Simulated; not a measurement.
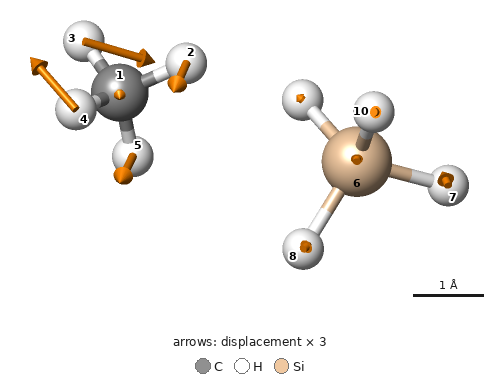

A relaxation of CH8Si. The starting structure is drawn; orange arrows show the displacements, 3 times their true length. The two geometries are superimposed by the best rigid fit.

The picture is a ball-and-stick view, seen at a tilt.

The calculation used RKS PBE0-D4/def2-TZVP.

The input:
```yaml
crystal:
  periodic: [false, false, false]
  atoms:
    - {symbol: C, position_ang: [0.068926, -0.102484, -1.921875]}
    - {symbol: H, position_ang: [0.955474, -0.205729, -1.269353]}
    - {symbol: H, position_ang: [-0.234994, -1.099860, -2.291375]}
    - {symbol: H, position_ang: [0.317965, 0.551227, -2.778462]}
    - {symbol: H, position_ang: [-0.763094, 0.346043, -1.348348]}
    - {symbol: Si, position_ang: [-0.068729, 0.102252, 1.921314]}
    - {symbol: H, position_ang: [-0.157852, 0.106532, 3.422811]}
    - {symbol: H, position_ang: [-0.867188, 1.250003, 1.369075]}
    - {symbol: H, position_ang: [-0.618542, -1.192193, 1.391195]}
    - {symbol: H, position_ang: [1.368033, 0.244208, 1.505017]}
basis:
  gaussian: {orbitals: def2-TZVP}
hamiltonian: {xc: pbe0, dispersion: d4}
relax: {f_tol: 0.005, max_steps: 200}
```

Question: Describe the change and its energy.

Answer: After 14 accepted moves (18 points after the start) the energy has fallen by 3.14 kJ/mol. Largest force component: 0.49 eV/Å at the start, 0.0019 eV/Å at the end. The line search rejected the trial steps at points 4, 6, 7, 10 of the run, counted from 0. The forces were under the threshold at step 2 (counted from 0), but the run went on from there. The atom that moves furthest after the best rigid fit is H3 (0.40 Å). By element the largest moves are H 0.40 Å, Si 0.05 Å, C 0.05 Å. Some distances before and after: Si6–H7 1.504 → 1.485 Å, Si6–H10 1.503 → 1.485 Å, C1–H2 1.106 → 1.090 Å.

Limits of the set-up: the start holds two separate molecules, 2.8 Å apart at their closest, whose relative position is a soft coordinate.

Time and hardware: the PBE0-D4/def2-TZVP relaxation behind this (10 atoms in its input) took 24 s of wall time on 2 threads (processor not recorded). The program was a development build.
